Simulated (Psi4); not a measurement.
## Run report: OF2, single-point calculation

System: OF2 (oxygen difluoride).
Method: CCSD(T)/def2-TZVP, RHF (Psi4 1.11).

The geometry was optimised with mp2/pcseg-1.

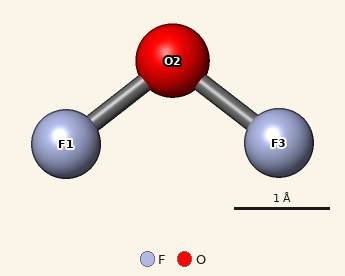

The input geometry (ball-and-stick view, seen at a tilt; atoms are numbered from 1 in the order of the input). Bond lengths as drawn: F–O 1.44 Å.

## Input file (job.dat)
```
memory 1600 mb

molecule molecule1 {
  0 1
  F      0.997016    -0.347658     0.489001
  O      0.016822     0.608690     0.055305
  F     -0.966187    -0.217569    -0.586139
}

set basis def2-TZVP
set scf_type pk
set num_frozen_docc 3

energy("ccsd(t)")
```

Hardware: 1 thread of AMD EPYC (Zen 2), 12 GiB of memory available, shared host.

Run as:
```bash
psi4 -n 1 job.dat job.out
```

## Output
```
Psi4 1.11 release

   => Loading Basis Set <=

    Name: DEF2-TZVP
    Role: ORBITAL
    Keyword: BASIS

         ---------------------------------------------------------
                                   SCF
                              RHF Reference
                        1 Threads,   1525 MiB Core
         ---------------------------------------------------------

  ==> Geometry <==

    Molecular point group: cs
    Full point group: Cs

    Geometry (in Angstrom), charge = 0, multiplicity = 1:

       Center              X                  Y                   Z               Mass
    ------------   -----------------  -----------------  -----------------  -----------------
         F            1.103838519558    -0.330769201942     0.000000000000    18.998403162730
         O            0.036355256229     0.630455786117     0.000000000000    15.994914619570
         F           -1.134446314033    -0.200016800649     0.000000000000    18.998403162730

  Running in cs symmetry.

  Rotational constants: A =      1.85988  B =      0.35302  C =      0.29670 [cm^-1]
  Rotational constants: A =  55757.65288  B =  10583.26915  C =   8894.93588 [MHz]
  Nuclear repulsion =   72.184286065029440

  Charge       = 0
  Multiplicity = 1
  Electrons    = 26
  Nalpha       = 13
  Nbeta        = 13

  ==> Algorithm <==

  SCF Algorithm Type is PK.
  DIIS enabled.
  MOM disabled.
  Fractional occupation disabled.
  Guess Type is SAD.
  Energy threshold   = 1.00e-08
  Density threshold  = 1.00e-08
  Integral threshold = 1.00e-12

  ==> Primary Basis <==

  Basis Set: DEF2-TZVP
    Blend: DEF2-TZVP
    Number of shells: 33
    Number of basis functions: 93
    Number of Cartesian functions: 108
    Spherical Harmonics?: true
    Max angular momentum: 3

  ==> Integral Setup <==

  Using in-core PK algorithm.
   Calculation information:
      Number of atoms:                   3
      Number of AO shells:              33
      Number of primitives:             60
      Number of atomic orbitals:       108
      Number of basis functions:        93

      Integral cutoff                 1.00e-12
      Number of threads:                 1

  Performing in-core PK
  Using 19110012 doubles for integral storage.
  We computed 144397 shell quartets total.
  Whereas there are 157641 unique shell quartets.

  ==> DiskJK: Disk-Based J/K Matrices <==

    J tasked:                  Yes
    K tasked:                  Yes
    wK tasked:                  No
    Memory [MiB]:             1144
    Schwarz Cutoff:          1E-12

  Minimum eigenvalue in the overlap matrix is 6.1564808167E-03.
  Reciprocal condition number of the overlap matrix is 1.3896245250E-03.
    Using symmetric orthogonalization.

  ==> Pre-Iterations <==

  SCF Guess: Superposition of Atomic Densities via on-the-fly atomic UHF (no occupation information).

   -------------------------
    Irrep   Nso     Nmo
   -------------------------
     A'        63      63
     A"        30      30
   -------------------------
    Total      93      93
   -------------------------

  ==> Iterations <==

                        Total Energy        Delta E     RMS |[F,P]|

   @RHF iter SAD:  -272.57442666167202   -2.72574e+02   0.00000e+00
   @RHF iter   1:  -273.47915188627292   -9.04725e-01   6.86836e-03 ADIIS/DIIS
   @RHF iter   2:  -273.52346847529304   -4.43166e-02   5.45000e-03 ADIIS/DIIS
   @RHF iter   3:  -273.56415251874699   -4.06840e-02   9.27397e-04 ADIIS/DIIS
   @RHF iter   4:  -273.56592434851819   -1.77183e-03   2.94036e-04 ADIIS/DIIS
   @RHF iter   5:  -273.56619698170886   -2.72633e-04   8.34604e-05 DIIS
   @RHF iter   6:  -273.56623104551915   -3.40638e-05   2.92888e-05 DIIS
   @RHF iter   7:  -273.56623624449327   -5.19897e-06   7.30201e-06 DIIS
   @RHF iter   8:  -273.56623652634323   -2.81850e-07   1.22932e-06 DIIS
   @RHF iter   9:  -273.56623653611655   -9.77332e-09   3.80258e-07 DIIS
   @RHF iter  10:  -273.56623653726245   -1.14591e-09   1.75472e-07 DIIS
   @RHF iter  11:  -273.56623653746624   -2.03784e-10   8.69588e-08 DIIS
   @RHF iter  12:  -273.56623653750756   -4.13252e-11   2.38627e-08 DIIS
   @RHF iter  13:  -273.56623653751240   -4.83169e-12   6.24415e-09 DIIS
  Energy and wave function converged.

  ==> Post-Iterations <==

    Orbital Energies [Eh]
    ---------------------

    Doubly Occupied:

       1Ap   -26.400913     2Ap   -26.400748     3Ap   -20.829862
       4Ap    -1.732882     5Ap    -1.627661     6Ap    -1.292331
       1App   -0.810593     7Ap    -0.791290     8Ap    -0.785207
       2App   -0.720671     9Ap    -0.677386    10Ap    -0.654026
       3App   -0.590856

    Virtual:

      11Ap     0.099818    12Ap     0.140766    13Ap     0.502740
      14Ap     0.549056    15Ap     0.550768     4App    0.555273
      16Ap     0.685605    17Ap     0.685699     5App    0.734189
       6App    0.740958    18Ap     0.758499    19Ap     0.838176
      20Ap     0.986198    21Ap     1.108870    22Ap     1.518924
       7App    1.548366     8App    1.568031    23Ap     1.974608
      24Ap     2.037668     9App    2.203368    10App    2.229609
      25Ap     2.249827    26Ap     2.277323    27Ap     2.359122
      11App    2.501211    28Ap     2.579184    12App    2.610399
      29Ap     2.685734    30Ap     2.775303    13App    2.934941
      31Ap     2.959827    32Ap     3.240335    33Ap     3.276538
      14App    3.561619    34Ap     3.589019    15App    3.606611
      35Ap     3.663419    36Ap     3.889386    37Ap     3.982448
      38Ap     4.559771    39Ap     4.656246    16App    5.390143
      40Ap     5.432306    41Ap     5.476420    17App    5.480403
      18App    5.494066    42Ap     5.868307    43Ap     6.079716
      19App    6.620682    20App    6.629555    44Ap     6.683521
      45Ap     6.935714    46Ap     7.137689    21App    7.319816
      47Ap     7.340482    22App    7.340540    23App    7.341010
      48Ap     7.341467    49Ap     7.351175    24App    7.375602
      50Ap     7.383084    51Ap     7.612241    25App    7.638156
      52Ap     7.727266    26App    7.730796    53Ap     8.322305
      54Ap     8.433778    27App    8.801741    28App    8.801913
      55Ap     8.809807    56Ap     8.840622    57Ap     9.060889
      29App    9.093777    30App    9.100507    58Ap     9.200242
      59Ap     9.951141    60Ap     9.961942    61Ap    44.579054
      62Ap    58.431243    63Ap    58.482781

    Final Occupation by Irrep:
             Ap   App
    DOCC [    10,    3 ]
    NA   [    10,    3 ]
    NB   [    10,    3 ]

  @RHF Final Energy:  -273.56623653751240

   => Energetics <=

    Nuclear Repulsion Energy =             72.1842860650294398
    One-Electron Energy =                -524.8721933324027304
    Two-Electron Energy =                 179.1216707298609379
    Total Energy =                       -273.5662365375123954

Computation Completed

Properties will be evaluated at   0.000000,   0.000000,   0.000000 [a0]

Properties computed using the SCF density matrix

 Multipole Moments:

 ------------------------------------------------------------------------------------
     Multipole            Electronic (a.u.)      Nuclear  (a.u.)        Total (a.u.)
 ------------------------------------------------------------------------------------

 L = 1.  Multiply by 2.5417464519 to convert [e a0] to [Debye]
 Dipole X            :         -0.0188058            0.0290487            0.0102429
 Dipole Y            :         -0.3090317            0.5037486            0.1947169
 Dipole Z            :          0.0000000            0.0000000            0.0000000
 Magnitude           :                                                    0.1949861

 ------------------------------------------------------------------------------------

	total time  =          2 seconds =       0.03 minutes
 MINTS: Wrapper to libmints.

   Calculation information:
      Number of threads:                 1
      Number of atoms:                   3
      Number of AO shells:              33
      Number of SO shells:              33
      Number of primitives:             60
      Number of atomic orbitals:       108
      Number of basis functions:        93

      Number of irreps:                  2
      Integral cutoff                 1.00e-12
      Number of functions per irrep: [  63   30 ]

 OEINTS: Overlap, kinetic, potential, dipole, and quadrupole integrals
         stored in file 35.

      Computing two-electron integrals...done
      Computed 4442298 non-zero two-electron integrals.
        Stored in file 33.

	Wfn Parameters:
	--------------------
	Wavefunction         = CCSD_T
	Number of irreps     = 2
	Number of MOs        = 93
	Number of active MOs = 90
	AO-Basis             = NONE
	Semicanonical        = false
	Reference            = RHF
	Print Level          = 1

	IRREP	# MOs	# FZDC	# DOCC	# SOCC	# VIRT	# FZVR
	-----	-----	------	------	------	------	------
	 Ap	   63	    3	    7	    0	    53	    0
	 App	   30	    0	    3	    0	    27	    0
	Transforming integrals...
	IWL integrals will be deleted.
	(OO|OO)...
	Presorting SO-basis two-electron integrals.
	Sorting File: SO Ints (nn|nn) nbuckets = 1
	Constructing frozen core operators
	Starting first half-transformation.
	Sorting half-transformed integrals.
	First half integral transformation complete.
	Starting second half-transformation.
	Two-electron integral transformation complete.
	(OO|OV)...
	Starting second half-transformation.
	Two-electron integral transformation complete.
	(OO|VV)...
	Starting second half-transformation.
	Two-electron integral transformation complete.
	(OV|OO)...
	Starting first half-transformation.
	Sorting half-transformed integrals.
	First half integral transformation complete.
	Starting second half-transformation.
	Two-electron integral transformation complete.
	(OV|OV)...
	Starting second half-transformation.
	Two-electron integral transformation complete.
	(OV|VV)...
	Starting second half-transformation.
	Two-electron integral transformation complete.
	(VV|OO)...
	Starting first half-transformation.
	Sorting half-transformed integrals.
	First half integral transformation complete.
	Starting second half-transformation.
	Two-electron integral transformation complete.
	(VV|OV)...
	Starting second half-transformation.
	Two-electron integral transformation complete.
	(VV|VV)...
	Starting second half-transformation.
	Two-electron integral transformation complete.
	Frozen core energy     =   -239.72972728553538

	Size of irrep 0 of <ab|cd> integrals:     12.517 (MW) /    100.140 (MB)
	Size of irrep 1 of <ab|cd> integrals:      8.191 (MW) /     65.528 (MB)
	Total:                                    20.708 (MW) /    165.668 (MB)

	Size of irrep 0 of <ia|bc> integrals:      1.599 (MW) /     12.793 (MB)
	Size of irrep 1 of <ia|bc> integrals:      0.996 (MW) /      7.968 (MB)
	Total:                                     2.595 (MW) /     20.761 (MB)

	Size of irrep 0 of tijab amplitudes:       0.205 (MW) /      1.642 (MB)
	Size of irrep 1 of tijab amplitudes:       0.120 (MW) /      0.962 (MB)
	Total:                                     0.325 (MW) /      2.603 (MB)

	Nuclear Rep. energy          =     72.18428606502944
	SCF energy                   =   -273.56623653751240
	One-electron energy          =   -192.67578612855743
	Two-electron energy          =     86.65499081155085
	Reference energy             =   -273.56623653751251

	total time  =          3 seconds =       0.05 minutes
            **************************
            *                        *
            *        CCENERGY        *
            *                        *
            **************************

    Nuclear Rep. energy (wfn)     =   72.184286065029440
    SCF energy          (wfn)     = -273.566236537512395
    Reference energy    (file100) = -273.566236537512509

    Input parameters:
    -----------------
    Wave function   =     CCSD_T
    Reference wfn   =     RHF
    Brueckner       =     No
    Memory (Mbytes) =     1600.0
    Maxiter         =     50
    R_Convergence   =     1.0e-07
    E_Convergence   =     1.0e-06
    Restart         =     Yes
    DIIS            =     Yes
    AO Basis        =     NONE
    ABCD            =     NEW
    Cache Level     =     2
    Cache Type      =     LOW
    Print Level     =     1
    Num. of threads =     1
    # Amps to Print =     10
    Print MP2 Amps? =     No
    Analyze T2 Amps =     No
    Print Pair Ener =     No
    Local CC        =     No
    SCS-MP2         =     False
    SCSN-MP2        =     False
    SCS-CCSD        =     False

MP2 correlation energy -0.7604804844107104
                Solving CC Amplitude Equations
                ------------------------------
  Iter             Energy              RMS        T1Diag      D1Diag    New D1Diag    D2Diag
  ----     ---------------------    ---------   ----------  ----------  ----------   --------
     0        -0.760480484410710    0.000e+00    0.000000    0.000000    0.000000    0.177708
     1        -0.735736684259118    7.777e-02    0.012973    0.033210    0.033210    0.177464
     2        -0.757259095011302    3.651e-02    0.012204    0.029067    0.029067    0.192568
     3        -0.764317396526844    1.548e-02    0.014974    0.038192    0.038192    0.202100
     4        -0.764047110139810    5.002e-03    0.015533    0.039626    0.039626    0.203785
     5        -0.764161975779007    2.792e-03    0.016014    0.041613    0.041613    0.204447
     6        -0.764242866641663    1.105e-03    0.016239    0.042657    0.042657    0.204446
     7        -0.764222162286262    5.581e-04    0.016347    0.043096    0.043096    0.204254
     8        -0.764209048705658    1.487e-04    0.016371    0.043192    0.043192    0.204208
     9        -0.764213157000238    6.263e-05    0.016381    0.043222    0.043222    0.204203
    10        -0.764206955624952    2.657e-05    0.016384    0.043227    0.043227    0.204199
    11        -0.764209192595841    9.536e-06    0.016383    0.043226    0.043226    0.204202
    12        -0.764208758853884    4.051e-06    0.016384    0.043229    0.043229    0.204202
    13        -0.764208891301688    1.567e-06    0.016384    0.043229    0.043229    0.204202
    14        -0.764208965146865    6.513e-07    0.016384    0.043229    0.043229    0.204202
    15        -0.764208949957611    2.441e-07    0.016384    0.043229    0.043229    0.204202
    16        -0.764208947443466    1.282e-07    0.016384    0.043229    0.043229    0.204202
    17        -0.764208952474260    6.313e-08    0.016384    0.043229    0.043229    0.204202

    Iterations converged.

    Largest TIA Amplitudes:
              4   1         0.0354516345
              6   0        -0.0225167736
              5   1        -0.0205708526
              7  53        -0.0194152354
              2   0         0.0193477593
              3   0         0.0187218664
              6   7         0.0139710840
              3   6         0.0115137261
              8  55        -0.0114646912
              4  22        -0.0108381884

    Largest TIjAb Amplitudes:
      4   4   1   1        -0.0702075320
      6   6   1   1        -0.0629671215
      6   6   0   0        -0.0568686721
      4   6   1   0        -0.0519757624
      6   4   0   1        -0.0519757624
      4   6   0   1        -0.0454920021
      6   4   1   0        -0.0454920021
      5   5   0   0        -0.0424762657
      3   3   0   0        -0.0362047360
      3   6   0   0        -0.0361315735

    SCF energy       (wfn)                    = -273.566236537512395
    Reference energy (file100)                = -273.566236537512509

    Opposite-spin MP2 correlation energy      =   -0.567221093143869
    Same-spin MP2 correlation energy          =   -0.193259391266841
    Singles MP2 correlation energy            =   -0.000000000000000
    MP2 correlation energy                    =   -0.760480484410710
      * MP2 total energy                      = -274.326717021923230

    Opposite-spin CCSD correlation energy     =   -0.597383208416145
    Same-spin CCSD correlation energy         =   -0.166825744058115
    Singles CCSD correlation energy           =    0.000000000000000
    CCSD correlation energy                   =   -0.764208952474260
      * CCSD total energy                     = -274.330445489986744

            **************************
            *                        *
            *        CCTRIPLES       *
            *                        *
            **************************

    Wave function   =    CCSD_T
    Reference wfn   =      RHF

    Nuclear Rep. energy (wfn)                =   72.184286065029440
    SCF energy          (wfn)                = -273.566236537512395
    Reference energy    (file100)            = -273.566236537512509
    CCSD energy         (file100)            =   -0.764208952474260
    Total CCSD energy   (file100)            = -274.330445489986744

    Number of ijk index combinations:              220
    Approx. words needed per explicit thread:          595508
    Number of threads for explicit ijk threading:    1

    MKL num_threads set to 1 for explicit threading.

    (T) energy                                =   -0.030561576020904
      * CCSD(T) total energy                  = -274.361007066007687

    Psi4 run time: 0:00:21.10
```

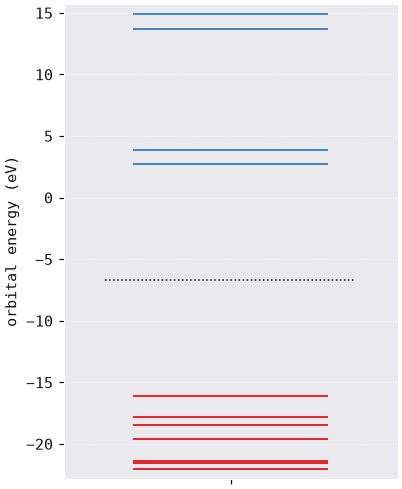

Orbital energies near the frontier (SCF reference); the dotted line parts filled from empty levels, and levels within 0.02 eV of each other stand side by side. Highest filled −16.08 eV, lowest empty 2.72 eV, 18.80 eV apart.

## Results in brief

```tsv
quantity	value
outcome	converged
total energy	−274.361007 hartree
SCF energy	−273.566237 hartree
MP2 energy	−274.326717 hartree
CCSD energy	−274.330445 hartree
correlation energy	−0.794771 hartree
(T) correction	−0.030562 hartree
basis functions	93
T1 diagnostic	0.016
HOMO of the SCF reference	−16.08 eV
LUMO of the SCF reference	2.72 eV
wall time	23 s
peak memory	0.54 GiB
```
